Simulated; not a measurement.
**The In2Se2 monolayer under a gate**

How does the In2Se2 monolayer take up charge from its gate?

Main program and level: unnamed code; plane-wave DFT, LDA, built-in PAW.

### 1. The structure

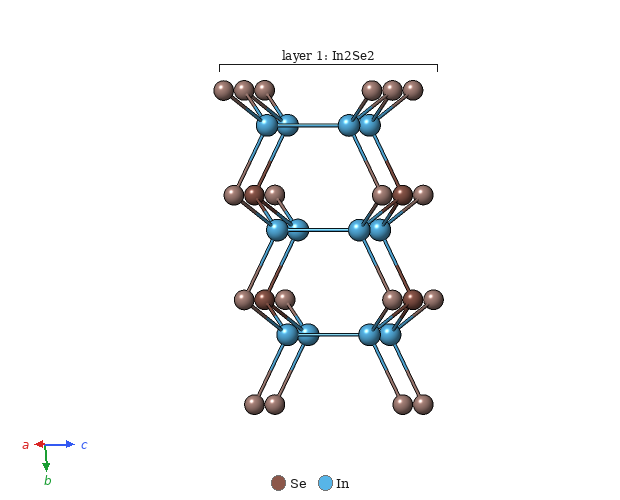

The cell as given, from the side, with the c axis across the page (selenium brown, indium blue). 1×2×1 cells are drawn. Some periodic images of atoms are drawn too.

The cell holds 4 atoms: 2 Se and 2 In. Its edges and angles: a = 4.134 Å, b = 4.134 Å, c = 41.243 Å, α = 90.0°, β = 90.0°, γ = 120.0°. Vacuum lies along c.

### 2. Relaxing the slab

The starting cell is a guess, so the in-plane lattice and the atoms are relaxed first, with the slab cut off from its images along the normal.

Input file input.yaml:

```yaml
crystal:
  lattice:
    - [4.134, 0.0, 0.0]
    - [-2.067, 3.5801490192, 0.0]
    - [0.0, 0.0, 41.2429094638]
  atoms:
    - { symbol: Se, position: [0.3333333333, 0.6666666667, 0.4376509862] }
    - { symbol: In, position: [0.0, 0.0, 0.4655698393] }
    - { symbol: In, position: [0.0, 0.0, 0.5344301607] }
    - { symbol: Se, position: [0.3333333333, 0.6666666667, 0.5623490138] }
  periodic: [true, true, false]
kpoints:
  mp_grid: { grid: [12, 12, 1] }
hamiltonian:
  xc: lda
scf:
  occupations: { method: fermi_dirac, width: 0.05 }
  convergence: { dr2_threshold: 1.0e-09 }
relax:
  f_tol: 0.004
  max_steps: 90
  cell: {}
output:
  write_potential: true
  write_density: true
  volumetric_format: npy
```

Run with:

```console
dft run input.yaml --threads 4 --pin off --max-ram 12288MiB --backend cpu --events-out ev --progress --plain --runs-dir out
```

Numbers of over 12 decimals in the logs are rounded to 6 here.

The log of the run:

```text
Warning: relax.cell: scf.convergence.dr2_threshold = 1e-9 eV is looser than the 1.74438096847e-10 eV advised for a relaxation that steers and ends on the stress (1e-10 eV for each atom of the cell: 4, times the square of relax.cell.stress_2d_tol = 0.05 N/m over 15.1 Å (the atoms' height at the walk's start and 5 Å past either face), 3.302e-2 GPa, over a crystal's default 0.05). What an SCF threshold leaves in a stress goes as its square root, and in the free energy as the threshold itself, and one threshold admits the most on a small cell: [figures from the program's tests cut] Set scf.convergence.dr2_threshold to 1.74438096847e-10 eV or tighter. [rest of the remark cut]
Engine: dft, aarch64-unknown-linux-gnu
Pseudopotentials: kind: paw
Pseudopotential: Se, paw, valence charge 16, recommended cutoff 420 eV (normal), Se.paw
Pseudopotential: In, paw, valence charge 13, recommended cutoff 420 eV (normal), In.paw
Functional definition: SPW92
  exchange = slater_x
  correlation = pw_c
Crystal: 4 atoms, lattice volume = 610.409 Å³
Basis set: ecut = 420 eV, 11765 PW (Γ)
Bands: 35, of which v1, the nominal top of the filled ones, is band 29 counted from 1 (28 counted from 0)
Symmetry: 12 space group operations
Space group: P-6m2 (ITA 187), of the structure as read, at distance tolerance 8.5e-5 Å
k-points: 19 of 144 (time reversal used)
Non-local potential: Se, projectors of the file, l = 0: 2, l = 1: 2, l = 2: 3, l = 3: 1
Non-local potential: In, projectors of the file, l = 0: 2, l = 1: 2, l = 2: 2, l = 3: 2
PAW form: soft (Blöchl's): semilocal exchange-correlation on the pseudo side does not see the compensation charge
PAW frozen core: Se, regenerated for the run's functional, and the local potential with it (the file was generated under x = pbe(κ = 0.804, μ = 0.219515), c = pbe(β = 0.066725))
PAW frozen core: In, regenerated for the run's functional, and the local potential with it (the file was generated under x = pbe(κ = 0.804, μ = 0.219515), c = pbe(β = 0.066725))
PAW one-centre angular grid: Se, 590 points (default); XC on 64 Gauss nodes
PAW one-centre angular grid: In, 590 points (default); XC on 64 Gauss nodes
Initial density: superposition of atomic densities (neutral atoms: chi_scale 0, normalization atom), corrected by the library's trained network
Initial wavefunctions: pseudopotential atomic-orbital guess
Functional: x = slater, c = lda
SCF iter   1: F=—  HF=-21682.482349 eV  |F-HF|=—  |Δ(HF+E_count)|=         —  Δρ=3.08e-3  dr2=7.09e-2  ethr=1.77e-3  ⟨swp⟩=13.9  Hψ=3988  notcnv=0
preconditioner: auto → Resta (q_TF=auto, 1.843 Å⁻¹)  ε∞=1.5  [insulator: Δε(μ)=0.754 eV  Ē_g=13.661 eV  σ=0.050 eV  W_gap=1.00  n_scr=66 (ndim 8)  ℏωp=9.3 eV  f_vac=0.786  D(μ)=0.00/eV (n_scr^D=0)  ε∞_Penn≈1.5  vacuum switching on, ρ_ref=1.4e-2 e/Å³]
SCF iter   2: F=—  HF=-21682.469864 eV  |F-HF|=—  |Δ(HF+E_count)|=   1.25e-2  Δρ=1.33e-3  dr2=2.54e-2  ethr=1.22e-4  ⟨swp⟩=3.6  Hψ=1440  notcnv=0  defer=19
SCF iter   3: F=—  HF=-21682.465691 eV  |F-HF|=—  |Δ(HF+E_count)|=   4.17e-3  Δρ=6.92e-4  dr2=4.03e-3  ethr=4.38e-5  ⟨swp⟩=3.1  Hψ=1164  notcnv=0  defer=19
SCF iter   4: F=—  HF=-21682.465176 eV  |F-HF|=—  |Δ(HF+E_count)|=   5.15e-4  Δρ=3.16e-4  dr2=4.76e-4  ethr=6.95e-6  ⟨swp⟩=2.5  Hψ=967  notcnv=0  defer=19
SCF iter   5: F=—  HF=-21682.465173 eV  |F-HF|=—  |Δ(HF+E_count)|=   2.95e-6  Δρ=5.64e-5  dr2=1.35e-5  ethr=8.20e-7  ⟨swp⟩=2.5  Hψ=977  notcnv=0  defer=19
SCF iter   6: F=—  HF=-21682.465178 eV  |F-HF|=—  |Δ(HF+E_count)|=   5.11e-6  Δρ=7.12e-6  dr2=3.96e-7  ethr=2.33e-8  ⟨swp⟩=2.6  Hψ=1111  notcnv=0  defer=19
SCF iter   7: F=—  HF=-21682.465250 eV  |F-HF|=—  |Δ(HF+E_count)|=   7.23e-5  Δρ=1.56e-6  dr2=1.27e-8  ethr=6.84e-10  ⟨swp⟩=2.9  Hψ=1323  notcnv=0  defer=19
SCF iter   8: F=—  HF=-21682.465250 eV  |F-HF|=—  |Δ(HF+E_count)|=  8.99e-10  Δρ=6.56e-7  dr2=2.55e-9  ethr=1.72e-12  ⟨swp⟩=12.3  Hψ=5213  notcnv=0
SCF iter   9: F=-21682.465250 eV  HF=-21682.465250 eV  |F-HF|=1.09e-11  |Δ(HF+E_count)|=   1.44e-9  Δρ=1.29e-7  dr2=9.24e-11  ethr=1.72e-12  ⟨swp⟩=9.2  Hψ=3980  notcnv=0
SCF 1 converged in 9 iterations: F = -21682.465250 eV  dr2 = 9.24e-11
  greatest PAW one-centre occupation: 1.000 electrons in one spin orbital (limit 2), on the Se atom at site 3 (counted from 0), in its partial waves of l = 2
relax step   1: F+E_penalty+E_count = -21682.46525035 eV  Δ(F+E_penalty+E_count) = +0.000e0 eV  max|allowed force component| = 5.110e-1 eV/Å  Δτ_max = 0.0000 Å  P = -2.506 N/m  Ω = 610.409 Å³  fix = [c, alpha, beta]  reactions: c +0.000 N/m  (9 SCF iters, accepted)
Crystal: 4 atoms, lattice volume = 575.227 Å³
Basis set: ecut = 420 eV, 11321 PW (Γ)
Initial density: handed on by an earlier stage of this run
Initial wavefunctions: those handed on with the density
iter 1 solved again at ethr=7.60e-5 eV; its pass at ethr=3.10e-3 eV (dr2=4.41e-2 eV) is discarded
SCF iter   1: F=—  HF=-21682.268684 eV  |F-HF|=—  |Δ(HF+E_count)|=         —  Δρ=3.94e-3  dr2=4.50e-2  ethr=7.60e-5  ⟨swp⟩=3.2  Hψ=4736  notcnv=0
preconditioner: auto → Resta (q_TF=auto, 1.861 Å⁻¹)  ε∞=1.5  [insulator: Δε(μ)=1.583 eV  Ē_g=13.957 eV  σ=0.050 eV  W_gap=1.00  n_scr=54 (ndim 8)  ℏωp=9.5 eV  f_vac=0.789  D(μ)=0.00/eV (n_scr^D=0)  ε∞_Penn≈1.5  vacuum switching on, ρ_ref=1.4e-2 e/Å³]
SCF iter   2: F=—  HF=-21682.256059 eV  |F-HF|=—  |Δ(HF+E_count)|=   1.26e-2  Δρ=1.86e-3  dr2=9.34e-3  ethr=7.60e-5  ⟨swp⟩=2.0  Hψ=1136  notcnv=0
SCF iter   3: F=—  HF=-21682.254042 eV  |F-HF|=—  |Δ(HF+E_count)|=   2.02e-3  Δρ=3.39e-4  dr2=9.69e-4  ethr=1.61e-5  ⟨swp⟩=2.7  Hψ=1146  notcnv=0
SCF iter   4: F=—  HF=-21682.253834 eV  |F-HF|=—  |Δ(HF+E_count)|=   2.08e-4  Δρ=1.26e-4  dr2=4.20e-4  ethr=1.67e-6  ⟨swp⟩=3.2  Hψ=1362  notcnv=0
SCF iter   5: F=—  HF=-21682.253759 eV  |F-HF|=—  |Δ(HF+E_count)|=   7.45e-5  Δρ=4.11e-5  dr2=6.74e-6  ethr=7.24e-7  ⟨swp⟩=2.5  Hψ=873  notcnv=0
SCF iter   6: F=—  HF=-21682.253764 eV  |F-HF|=—  |Δ(HF+E_count)|=   4.61e-6  Δρ=1.67e-5  dr2=1.66e-6  ethr=1.16e-8  ⟨swp⟩=3.2  Hψ=1362  notcnv=0
SCF iter   7: F=—  HF=-21682.253841 eV  |F-HF|=—  |Δ(HF+E_count)|=   7.70e-5  Δρ=4.39e-6  dr2=8.80e-8  ethr=2.86e-9  ⟨swp⟩=2.3  Hψ=1089  notcnv=0
SCF iter   8: F=—  HF=-21682.253841 eV  |F-HF|=—  |Δ(HF+E_count)|=   1.67e-9  Δρ=8.38e-7  dr2=5.80e-9  ethr=1.52e-10  ⟨swp⟩=3.0  Hψ=1464  notcnv=0
SCF iter   9: F=-21682.253841 eV  HF=-21682.253841 eV  |F-HF|=3.64e-12  |Δ(HF+E_count)|=  9.17e-10  Δρ=2.33e-7  dr2=4.04e-10  ethr=1.72e-12  ⟨swp⟩=11.4  Hψ=4849  notcnv=0
SCF 2 converged in 9 iterations: F = -21682.253841 eV  dr2 = 4.04e-10
[...]
SCF iter   3: F=—  HF=-21682.580687 eV  |F-HF|=—  |Δ(HF+E_count)|=   9.76e-4  Δρ=8.59e-4  dr2=7.23e-3  ethr=1.84e-5  ⟨swp⟩=3.1  Hψ=1274  notcnv=0
SCF iter   4: F=—  HF=-21682.579469 eV  |F-HF|=—  |Δ(HF+E_count)|=   1.22e-3  Δρ=1.85e-4  dr2=1.68e-4  ethr=1.25e-5  ⟨swp⟩=2.3  Hψ=852  notcnv=0
SCF iter   5: F=—  HF=-21682.579504 eV  |F-HF|=—  |Δ(HF+E_count)|=   3.58e-5  Δρ=6.35e-5  dr2=1.47e-5  ethr=2.89e-7  ⟨swp⟩=3.3  Hψ=1389  notcnv=0
SCF iter   6: F=—  HF=-21682.579501 eV  |F-HF|=—  |Δ(HF+E_count)|=   3.34e-6  Δρ=1.82e-5  dr2=1.27e-6  ethr=2.53e-8  ⟨swp⟩=2.5  Hψ=1122  notcnv=0
SCF iter   7: F=—  HF=-21682.579581 eV  |F-HF|=—  |Δ(HF+E_count)|=   7.98e-5  Δρ=3.06e-6  dr2=5.50e-8  ethr=2.18e-9  ⟨swp⟩=2.7  Hψ=1068  notcnv=0
SCF iter   8: F=—  HF=-21682.579581 eV  |F-HF|=—  |Δ(HF+E_count)|=   1.17e-8  Δρ=4.97e-7  dr2=1.28e-9  ethr=9.48e-11  ⟨swp⟩=3.0  Hψ=1341  notcnv=0
SCF iter   9: F=-21682.579581 eV  HF=-21682.579581 eV  |F-HF|=2.18e-11  |Δ(HF+E_count)|=  6.88e-10  Δρ=2.06e-7  dr2=2.28e-10  ethr=1.72e-12  ⟨swp⟩=10.2  Hψ=4456  notcnv=0
SCF 3 converged in 9 iterations: F = -21682.579581 eV  dr2 = 2.28e-10
relax step   3: F+E_penalty+E_count = -21682.57958077 eV  Δ(F+E_penalty+E_count) = -1.143e-1 eV  max|allowed force component| = 1.622e-1 eV/Å  Δτ_max = 0.0412 Å  P = -1.416 N/m  Ω = 581.761 Å³  energy of the carried Pulay correction = +9.103e-4 eV  fix = [c, alpha, beta]  reactions: c +0.000 N/m  (9 SCF iters, accepted)
[...]
relax step   4: F+E_penalty+E_count = -21682.60214777 eV  Δ(F+E_penalty+E_count) = -2.257e-2 eV  max|allowed force component| = 1.946e-1 eV/Å  Δτ_max = 0.0296 Å  P = +0.843 N/m  Ω = 553.045 Å³  energy of the carried Pulay correction = +1.868e-3 eV  fix = [c, alpha, beta]  reactions: c +0.000 N/m  (8 SCF iters, accepted)
[...]
relax step   5: F+E_penalty+E_count = -21682.60982703 eV  Δ(F+E_penalty+E_count) = -7.679e-3 eV  max|allowed force component| = 1.579e-2 eV/Å  Δτ_max = 0.0333 Å  P = +0.025 N/m  Ω = 556.947 Å³  energy of the carried Pulay correction = +1.735e-3 eV  fix = [c, alpha, beta]  reactions: c +0.000 N/m  (8 SCF iters, accepted)
[...]
relax step   6: F+E_penalty+E_count = -21682.60989291 eV  Δ(F+E_penalty+E_count) = -6.589e-5 eV  max|allowed force component| = 1.320e-3 eV/Å  Δτ_max = 0.0048 Å  P = +0.007 N/m  Ω = 557.817 Å³  energy of the carried Pulay correction = +1.705e-3 eV  fix = [c, alpha, beta]  reactions: c +0.000 N/m  (7 SCF iters, accepted)
Initial wavefunctions: pseudopotential atomic-orbital guess (no wavefunctions were taken with the density)
iter 1 solved again at ethr=1.98e-7 eV; its pass at ethr=3.10e-3 eV (dr2=1.15e-4 eV) is discarded
SCF iter   1: F=—  HF=-21682.608239 eV  |F-HF|=—  |Δ(HF+E_count)|=         —  Δρ=4.12e-5  dr2=1.53e-6  ethr=1.98e-7  ⟨swp⟩=5.4  Hψ=6737  notcnv=0
preconditioner: auto → Resta (q_TF=auto, 1.871 Å⁻¹)  ε∞=1.5  [insulator: Δε(μ)=1.674 eV  Ē_g=13.920 eV  σ=0.050 eV  W_gap=1.00  n_scr=54 (ndim 8)  ℏωp=9.7 eV  f_vac=0.782  D(μ)=0.00/eV (n_scr^D=0)  ε∞_Penn≈1.5  vacuum switching on, ρ_ref=1.4e-2 e/Å³]
SCF iter   2: F=—  HF=-21682.608314 eV  |F-HF|=—  |Δ(HF+E_count)|=   7.47e-5  Δρ=2.02e-5  dr2=4.22e-7  ethr=2.65e-9  ⟨swp⟩=2.9  Hψ=1447  notcnv=0
SCF iter   3: F=—  HF=-21682.608314 eV  |F-HF|=—  |Δ(HF+E_count)|=   9.89e-8  Δρ=5.48e-6  dr2=5.19e-8  ethr=7.28e-10  ⟨swp⟩=2.5  Hψ=935  notcnv=0
SCF iter   4: F=—  HF=-21682.608314 eV  |F-HF|=—  |Δ(HF+E_count)|=   1.48e-8  Δρ=1.38e-6  dr2=6.60e-8  ethr=8.94e-11  ⟨swp⟩=2.8  Hψ=1281  notcnv=0
SCF iter   5: F=-21682.608314 eV  HF=-21682.608314 eV  |F-HF|=6.66e-10  |Δ(HF+E_count)|=   1.17e-8  Δρ=4.95e-7  dr2=9.32e-10  ethr=1.72e-12  ⟨swp⟩=14.3  Hψ=5905  notcnv=0
SCF 7 converged in 5 iterations: F = -21682.608314 eV  dr2 = 9.32e-10
relax step   7: F+E_penalty+E_count = -21682.60831400 eV  Δ(F+E_penalty+E_count) = +1.579e-3 eV  max|allowed force component| = 1.748e-3 eV/Å  Δτ_max = 0.0000 Å  P = +0.003 N/m  Ω = 557.817 Å³  fix = [c, alpha, beta]  reactions: c +0.000 N/m  stress off target by 2.93e-3 N/m on what of the cell is left free  SCF on the basis re-selected at this cell (its energy is not comparable with the rows above)  (5 SCF iters)
basis re-selected at this cell: Δ(F+E_penalty+E_count) = +1.579e-3 eV, ΔP = -0.004 N/m vs the last step (what re-selecting the basis moved, of the pressure what is left beyond the Pulay correction that the steps carried, after the strain that the cell walked since its last selection, with what the two solves' SCF thresholds leave and, on support functions, any second-order correction that the steps lacked; it is no measure of the basis error at this ecutwfc). The dense FFT grid was sized anew with the basis: this SCF ran on 27×27×288 points, the steps before it on 30×30×288, so part of this shift can come from that change (see relax.cell in the input reference). [rest of the remark cut]
WARN: The output density's exchange-correlation potential varies sharply where the density is thin. Do not read a vacuum level from v_tot or v_xc, or from such a field of the output density. On a cell that repeats whose density bears no net charge and no dipole along the vacuum's axis use v_es (v_loc + v_h of the components); under efield.dipole_correction with no amplitude use v_es + v_field, which holds any externa [...]
SCF converged after 5 iterations
Free energy (F): -21682.608314 eV
Harris-Foulkes:  -21682.608314 eV  (|F-HF|=6.66e-10)
Internal energy: -21682.608314 eV  (E = F + TS)
E sigma→0 (E₀):  -21682.608314 eV
Fermi energy:    -5.273701 eV
--- Per-component energies (eV) ---
  E_band       = -1651.677477
  E_kinetic    = 726.789348
  E_local      = -182491.799132  (includes V_loc(G=0)·N_el)
  E_nonlocal   = -437.926095
  E_hartree    = 90565.197068
  E_xc         = -633.968691
  E_vxc        = -398.829922  (∫ρ·V_xc dr)
  E_paw        = -11685.188505  (= ΣΔE_a)
  E_vpaw       = -180.306408  (= ΣTr[D̂ρ^β])
  E_aug_tail   = -0.001156  (compensation charges beyond the density's cutoff)
  E_ewald      = 82269.285051
  E_core_change = 5.003797  (= ΣΔE_core)
  E_smearing   = -0.000000  (= −TS)
  E_closure    = 0.000000  (closes the sum)
  Σ components = -21682.608314   (vs F -21682.608314, Δ=0.00e0)
--- Forces (eV/Å), atoms counted from 1 ---
  atom   1  Se    -0.00000000     0.00000000    -0.00056804
  atom   2  In    -0.00000000    -0.00000000     0.00174804
  atom   3  In     0.00000000    -0.00000000    -0.00174804
  atom   4  Se    -0.00000000     0.00000000     0.00056804
  max |Σ_I F_I| component: 3.47e-17 eV/Å
--- 2D stress c σ (N/m, compression-positive) ---
        0.002926       0.000000       0.000000
        0.000000       0.002926       0.000000
        0.000000       0.000000       0.000000
  P = ½ c Tr σ = 0.0029 N/m
--- Band table (eV; the first three rows and the last of 19) ---
  k-point 0: bands = [... 25 lower, -6.5958, -6.5111, -6.5111, -6.2836, -4.5186, -3.3375, -1.0380, -1.0380, ... 2 higher]
  k-point 1: bands = [... 25 lower, -6.9631, -6.6921, -6.5956, -6.2246, -4.1037, -2.9182, -1.4703, -0.9585, ... 2 higher]
  k-point 2: bands = [... 25 lower, -7.6612, -6.9358, -6.8113, -6.1924, -3.5070, -2.6743, -1.6702, -0.8375, ... 2 higher]
  k-point 18: bands = [... 25 lower, -9.1091, -7.9992, -7.4940, -7.3358, -3.6801, -2.9050, -2.0905, -1.1627, ... 2 higher]
  the weakly bound empty levels are not read free of the cell's end (no_gap_told)
--- Relaxed structure (6 steps of the walk, 5 accepted, 1 SCFs on fresh bases) ---
  F+E_penalty+E_count = -21682.60831400 eV   max|allowed force component| = 1.748e-3 eV/Å   (the final SCF, on the basis selected at the relaxed cell)
  cell:  # Å, volume = 557.8165 Å³
    - [3.951898, 0, 0.0]
    - [-1.975949, 3.422444, 0.0]
    - [0.0, 0.0, 41.2429094638]
  atoms:
    - { symbol: Se, position: [0.333333, 0.666667, 0.435885] }
    - { symbol: In, position: [0, -3.700743415524894e-17, 0.466809] }
    - { symbol: In, position: [0, -3.700743415524894e-17, 0.533191] }
    - { symbol: Se, position: [0.333333, 0.666667, 0.564115] }
```

Elapsed: 65 s, on 4 threads of Arm Neoverse V1, shared host; peak memory 0.96 GiB.

Step by step:

| step | energy less that of the first step (eV) | largest force component (eV/Å) | volume (Å³) |
| --- | --- | --- | --- |
| 1 | 0.0000 | 0.5110 | 610.41 |
| 2 | 0.2114 | 2.9249 | 575.23 |
| 3 | -0.1143 | 0.1622 | 581.76 |
| 4 | -0.1369 | 0.1946 | 553.04 |
| 5 | -0.1446 | 0.0158 | 556.95 |
| 6 | -0.1446 | 0.0013 | 557.82 |
| 7* | -0.1431 | 0.0017 | 557.82 |

Relaxation steps marked * repeat the geometry before them on a plane-wave basis chosen anew for their cell, so energy and pressure can jump there. Relaxation step 2 was tried and not accepted.

The run keeps the 12 symmetry operations that it works with, so distortions that break them were not tested.

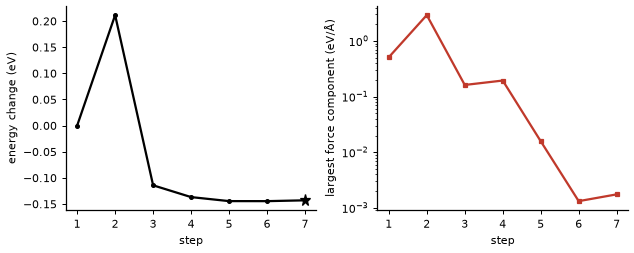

Energy and largest force along the relaxation. Stars mark steps on a basis chosen anew.

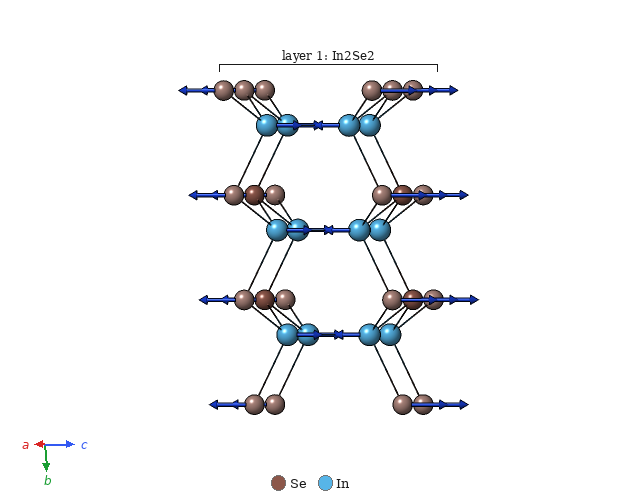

Displacements in the relaxation, exaggerated, measured against the changing cell; the longest in the cell stands for 0.07 Å. 1×2×1 cells are drawn. Some periodic images of atoms are drawn too.

| cell as run | before | after | change |
| --- | --- | --- | --- |
| a (Å) | 4.134 | 3.952 | -4.4 % |
| b (Å) | 4.134 | 3.952 | -4.4 % |

The atoms that moved most (Å, along periodic axes as changes of fractional coordinates times the final cell, across vacuum about the mean position):

```csv
atom,dx,dy,dz,length
Se1,0.000,0.000,-0.073,0.073
Se4,0.000,0.000,0.073,0.073
In2,0.000,0.000,0.051,0.051
In3,0.000,0.000,-0.051,0.051
```

Final coordinates:

```cif
data_structure
_symmetry_space_group_name_H-M 'P 1'
_symmetry_Int_Tables_number 1
_cell_length_a 3.9519
_cell_length_b 3.9519
_cell_length_c 41.2429
_cell_angle_alpha 90.000
_cell_angle_beta 90.000
_cell_angle_gamma 120.000
_cell_volume 557.82
loop_
_atom_site_label
_atom_site_type_symbol
_atom_site_fract_x
_atom_site_fract_y
_atom_site_fract_z
_atom_site_occupancy
Se1 Se 0.33333 0.66667 0.43588 1
In2 In 0.00000 0.00000 0.46681 1
In3 In 0.00000 0.00000 0.53319 1
Se4 Se 0.33333 0.66667 0.56412 1
```

The lattice constant a goes from 4.134 to 3.952 Å.

(Continued in part 2 of 3.)

[Logs are printed without paths, hosts, clocks, repeated set-up lines and the standing remarks that a program may print on its own settings, such as how far it seeks lower states.]

[Hosts, paths, dates, database ids (printed as entryN), source tags and the programs' standing remarks are cut or masked in the printed files.]

[Maps of the electrostatic potential energy from the program leave out the sawtooth potential of an applied field or a dipole correction, so their vacuum need not be flat; planar profiles and work functions include it.]
